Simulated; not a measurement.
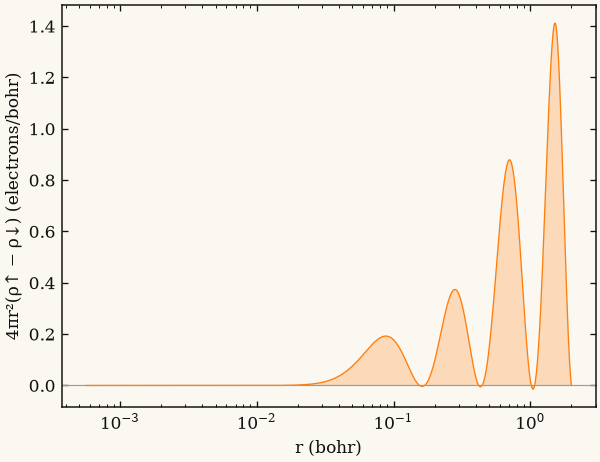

The neutral actinium atom; electrons: [Rn] 6d1 7s2 (high spin). It sits in a hard spherical wall of radius 2 bohr. Theory: scalar-relativistic Kohn-Sham, LDA (Slater exchange, Perdew-Wang correlation), spin-polarised, spherical densities, finite nucleus (computed with the in-house radial solver).

The plot shows the radial spin density.

**What does the plot show?**

The curve integrates to 1 unpaired electron, held by 6d (+1). Its largest value, 1.41 electrons/bohr, lies near r = 1.5 bohr. Regions of the opposite sign are negligible.

The run behind this took 0.33 s (wall time) on one thread (processor not recorded).
